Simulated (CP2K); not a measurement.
# CH5MgNO (SMILES C[O][Mg][NH2]): MNDOD

What is the vertical electron affinity of CH5MgNO at MNDOD? 

The results are computed with CP2K 2026.2.

3 further runs of the same task are left out: 2 that didn't finish, 1 set aside as unsound or not needed.

## Step 1: The system as given

The species is CH5MgNO (9 atoms), meant as a singlet with charge 0. As SMILES, `C[O][Mg][NH2]`. The shape comes from GFN2-xTB, which is rough for such elements, and wasn't checked as a minimum.

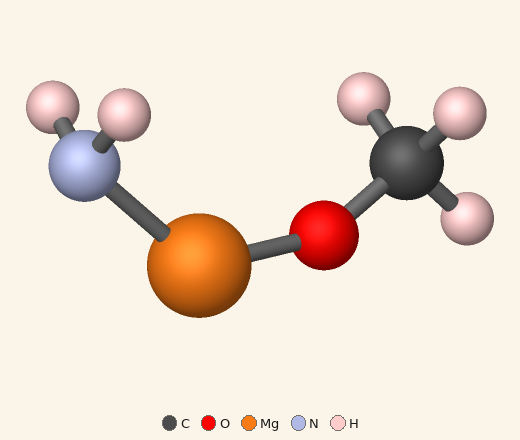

The structure, seen from a chosen angle (carbon dark grey, oxygen red, magnesium orange, nitrogen light blue, hydrogen pink).

## Step 2: The energy at MNDOD

Contents of qs.inp:

```
&GLOBAL
 PROJECT_NAME qs
 RUN_TYPE ENERGY
 PRINT_LEVEL MEDIUM
&END GLOBAL
&FORCE_EVAL
 METHOD QS
 &DFT
  CHARGE 0
  MULTIPLICITY 1
  &QS
   METHOD MNDOD
   EPS_DEFAULT 1.0E-10
   &SE
    &COULOMB
     CUTOFF [angstrom] 50
     RC_RANGE [angstrom] 0
    &END COULOMB
    &EXCHANGE
     CUTOFF [angstrom] 50
     RC_RANGE [angstrom] 0
    &END EXCHANGE
   &END SE
  &END QS
  &POISSON
   PERIODIC NONE
   POISSON_SOLVER ANALYTIC
  &END POISSON
  &SCF
   SCF_GUESS ATOMIC
   EPS_SCF 1.0E-07
   MAX_SCF 80
   ADDED_MOS 2
   &DIAGONALIZATION
    ALGORITHM STANDARD
   &END DIAGONALIZATION
   &MIXING
    METHOD DIRECT_P_MIXING
    ALPHA 0.4
   &END MIXING
  &END SCF
  &PRINT
   &MOMENTS
    PERIODIC F
    REFERENCE COM
    MAX_MOMENT 1
   &END MOMENTS
   &MO ON
    ENERGIES T
    OCCUPATION_NUMBERS T
    NDIGITS 6
    &EACH
     QS_SCF 0
    &END EACH
    ADD_LAST NUMERIC
   &END MO
   &HIRSHFELD OFF
   &END HIRSHFELD
  &END PRINT
 &END DFT
 &SUBSYS
  &CELL
   ABC [angstrom] 15 16.1 15.9
   PERIODIC NONE
  &END CELL
  &COORD
   C      8.144465     9.312825     6.710125
   O      8.521155     8.186605     7.418445
   Mg     8.270285     6.821405     8.413985
   N      6.717065     6.105425     9.222505
   H      9.000785     9.667825     6.121485
   H      7.830675    10.120665     7.384035
   H      7.318795     9.095735     6.019035
   H      5.999215     5.979335     8.515375
   H      6.333635     6.776645     9.880965
  &END COORD
 &END SUBSYS
&END FORCE_EVAL
```

The run is started by

```
$ OMP_NUM_THREADS=1 cp2k.psmp -i qs.inp > qs.out 2>&1
```

Log, shortened:

```text
CP2K| version string:                                       CP2K version 2026.2
[...]
 GLOBAL| Method name                                                        CP2K
[...]
 GLOBAL| Run type                                                         ENERGY
[...]
                             - Atoms:                                          9
[...]
                             - Spherical basis functions:                     21
[...]
 Number of electrons:                                                         22
[...]
     1 P_Mix/Diag. 0.40E+00    0.0     0.69198200       -21.5687915386 -2.16E+01
[...]
    21 DIIS/Diag.  0.35E-07    0.0     0.00000004       -27.6645284185 -4.62E-14
  *** SCF run converged in    21 steps ***
  Core-core repulsion energy [eV]:                           1127.77196727773412
  Core Hamiltonian energy [eV]:                             -1231.74712882776021
  Two-electron integral energy [eV]:                        -1297.62988091340799
  Electronic energy [eV]:                                   -1880.56206928446409
  Total energy [eV]:                                         -752.79010200672997
  Atomic reference energy [eV]:                               750.99344290540841
  Heat of formation [kcal/mol]:                               -41.43194642628598
[...]
 SE_DIPOLE| Moment [Debye]         -1.87347168       0.30016366       0.05215147
 SE_DIPOLE| Derivative [a.u.]       0.00000000       0.00000000       0.00000000
 ENERGY| Total FORCE_EVAL ( QS ) energy [hartree]            -27.664528418511619
[...]
```

It took 0.99 s on 1 thread of Intel Xeon Platinum 8375C at 2.90GHz (Ice Lake), shared host; peak memory 0.19 GiB.

## Step 3: The doublet anion at the same level

Contents of calc.inp:

```
&GLOBAL
    PROJECT_NAME calc
    RUN_TYPE ENERGY
    PRINT_LEVEL MEDIUM
&END GLOBAL
&FORCE_EVAL
    METHOD QS
    &DFT
        CHARGE -1
        MULTIPLICITY 2
        UNRESTRICTED_KOHN_SHAM T
        # Quickstep
        &QS
            METHOD MNDOD
            EPS_DEFAULT 1.0E-10
            &SE
                &COULOMB
                    CUTOFF [angstrom] 50
                    RC_RANGE [angstrom] 0
                &END COULOMB
                &EXCHANGE
                    CUTOFF [angstrom] 50
                    RC_RANGE [angstrom] 0
                &END EXCHANGE
            &END SE
        &END QS
        # no periodic images
        &POISSON
            PERIODIC NONE
            POISSON_SOLVER ANALYTIC
        &END POISSON
        &SCF
            SCF_GUESS ATOMIC
            EPS_SCF 1.0E-07
            MAX_SCF 150
            ADDED_MOS 2
            &DIAGONALIZATION
                ALGORITHM STANDARD
            &END DIAGONALIZATION
            &MIXING
                METHOD DIRECT_P_MIXING
                ALPHA 0.4
            &END MIXING
        &END SCF
        # extra output
        &PRINT
            &MOMENTS
                PERIODIC F
                REFERENCE COM
                MAX_MOMENT 1
            &END MOMENTS
            &MO ON
                ENERGIES T
                OCCUPATION_NUMBERS T
                NDIGITS 6
                &EACH
                    QS_SCF 0
                &END EACH
                ADD_LAST NUMERIC
            &END MO
            &HIRSHFELD OFF
            &END HIRSHFELD
        &END PRINT
    &END DFT
    # structure
    &SUBSYS
        # vacuum box
        &CELL
            ABC 15 16.1 15.9
            PERIODIC NONE
        &END CELL
        &COORD
            C      8.144465     9.312825     6.710125
            O      8.521155     8.186605     7.418445
            Mg     8.270285     6.821405     8.413985
            N      6.717065     6.105425     9.222505
            H      9.000785     9.667825     6.121485
            H      7.830675    10.120665     7.384035
            H      7.318795     9.095735     6.019035
            H      5.999215     5.979335     8.515375
            H      6.333635     6.776645     9.880965
        &END COORD
    &END SUBSYS
&END FORCE_EVAL
```

The run is started by

```
$ OMP_NUM_THREADS=1 cp2k.psmp -i calc.inp > calc.out 2>&1
```

Log, shortened:

```text
CP2K| version string:                                       CP2K version 2026.2
[...]
 GLOBAL| Method name                                                        CP2K
[...]
 GLOBAL| Run type                                                         ENERGY
[...]
                             - Atoms:                                          9
[...]
                             - Spherical basis functions:                     21
[...]
 Number of electrons:                                                         12
[...]
     1 P_Mix/Diag. 0.40E+00    0.0     0.56325060       -21.7726918708 -2.18E+01
[...]
    32 DIIS/Diag.  0.60E-07    0.0     0.00000009       -27.6764238065 -2.13E-14
  *** SCF run converged in    32 steps ***
  Core-core repulsion energy [eV]:                           1127.77196727773412
  Core Hamiltonian energy [eV]:                             -1242.22758223426149
  Two-electron integral energy [eV]:                        -1277.31635403986365
  Electronic energy [eV]:                                   -1880.88575925419332
  Total energy [eV]:                                         -753.11379197645920
  Atomic reference energy [eV]:                               750.99344290540841
  Heat of formation [kcal/mol]:                               -48.89641504734160
[...]
 SE_DIPOLE| Moment [Debye]          0.77035160      -3.24898339       1.99585480
 SE_DIPOLE| Derivative [a.u.]       0.00000000       0.00000000       0.00000000
 ENERGY| Total FORCE_EVAL ( QS ) energy [hartree]            -27.676423806538761
[...]
```

Run time: 1.2 s. Hardware: 1 thread of Intel Xeon Platinum 8375C at 2.90GHz (Ice Lake), shared host; peak memory 0.18 GiB.

## Step 4: Outcome

At MNDOD:

```
                                         quantity           value
                    singlet CH5MgNO: total energy    -27.66453 Eh
                   singlet CH5MgNO: dipole moment          1.90 D
                     singlet CH5MgNO: HOMO energy        -9.00 eV
                     singlet CH5MgNO: LUMO energy        -0.10 eV
                   singlet CH5MgNO: HOMO–LUMO gap         8.90 eV
               singlet CH5MgNO: heat of formation  -41.4 kcal/mol
                      doublet anion: total energy    -27.67642 Eh
doublet anion: HOMO energy (highest over α and β)        -0.55 eV
 doublet anion: LUMO energy (lowest over α and β)         6.64 eV
                 doublet anion: heat of formation  -48.9 kcal/mol
vertical electron affinity (to the doublet anion)        0.324 eV
```

At fixed nuclei the extra electron is bound by 0.32 eV (7.5 kcal/mol). A minimal valence basis can't be trusted even for the sign of an electron affinity.
